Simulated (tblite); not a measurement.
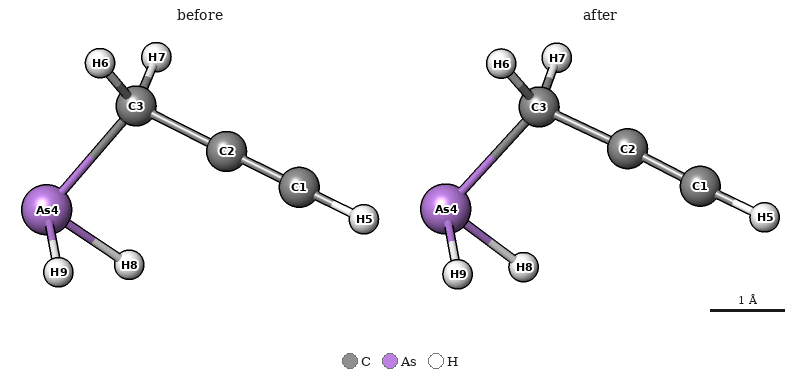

The structure of C3H5As before (left) and after (right) a relaxation, at one scale.

The picture is a ball-and-stick view, seen at a tilt.

The calculation used GFN2-xTB geometry optimisation, gas phase in tblite 0.8.0. 

Q: Summarise the run.

A: Over 31 geometry steps the energy falls by 2.42 kcal/mol. H9 moves most after the best rigid fit: 0.10 Å. By element the largest moves are H 0.10 Å, C 0.05 Å, As 0.02 Å. Among the contacts that change: As4–H8 1.551 → 1.501 Å, C2–C3 1.485 → 1.439 Å, C3–As4 1.976 → 2.000 Å, C1–H5 1.062 → 1.049 Å. Among the angles between lasting bonds that change: H8–As4–H9 93.9° → 89.2°, C2–C3–As4 109.5° → 112.6°, H6–C3–H7 110.1° → 107.8°.

The GFN2-xTB geometry optimisation behind this (9 atoms in its input) took 0.1 s on one thread of Arm Neoverse V1, with a peak memory of 0.18 GiB. The host was shared with other jobs, which can slow a run.
